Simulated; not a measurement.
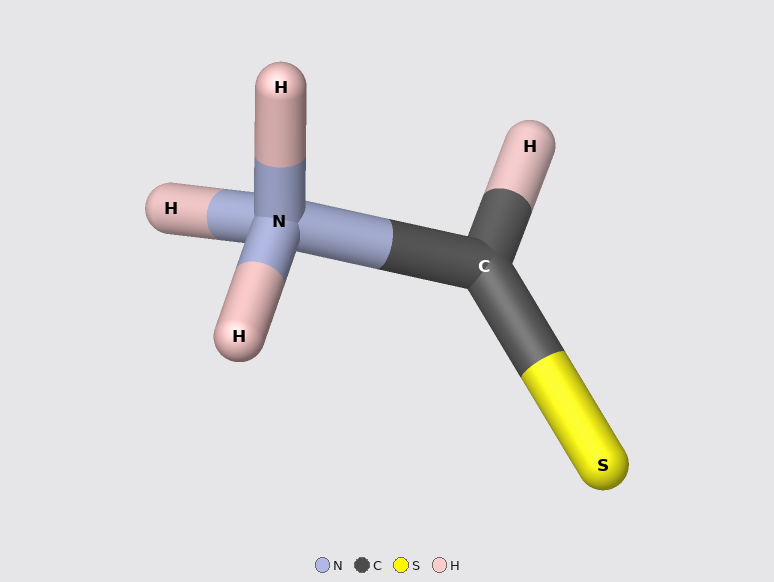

Rendered structure (stick style).

State: charge +1, singlet. Computed geometry: PBE0-D4/def2-TZVP optimisation. No frequency run is at hand to confirm it as a minimum.

What does the picture show?

It has 7 atoms: 1 carbon, 4 hydrogen, 1 nitrogen and 1 sulfur (CH₄NS⁺). This geometry has Cs symmetry. Coordination: 1 N tetrahedral; 1 C trigonal planar.

Run time: the PBE0-D4/def2-TZVP run behind this (7 atoms in its input) took 13 s of wall time on 2 threads of Arm Neoverse V1. The host was shared with other jobs. The program was a development build.
